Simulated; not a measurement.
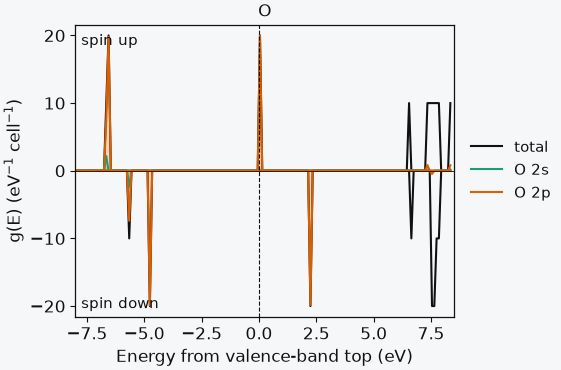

Write a caption that states what the plot shows.

Density of states of O (molecule), 2 atoms in the cell, molecule type. Method: DFT PBE, scalar-relativistic, plane waves, PAW, spin-polarised, one k point, Γ, 420 eV cutoff. Energies are counted from the top of the valence band. The partial curves are projected on Löwdin-orthogonalised atomic shells; they sum to less than the total at higher energies, where shells without a projector contribute. Spin-down states are drawn negative.

There is a gap; over the k points computed it is 2.29 eV. By projected weight, the top eV of the valence band is O 2p almost alone. The two spin channels differ: the cell has a net moment of 2.0 μB, with spin up in the majority.

A run of the calculation behind this (2 atoms in its input, 2 SCF iterations) needed 10 s of wall time on 2 threads (processor not recorded). The program was a development build.
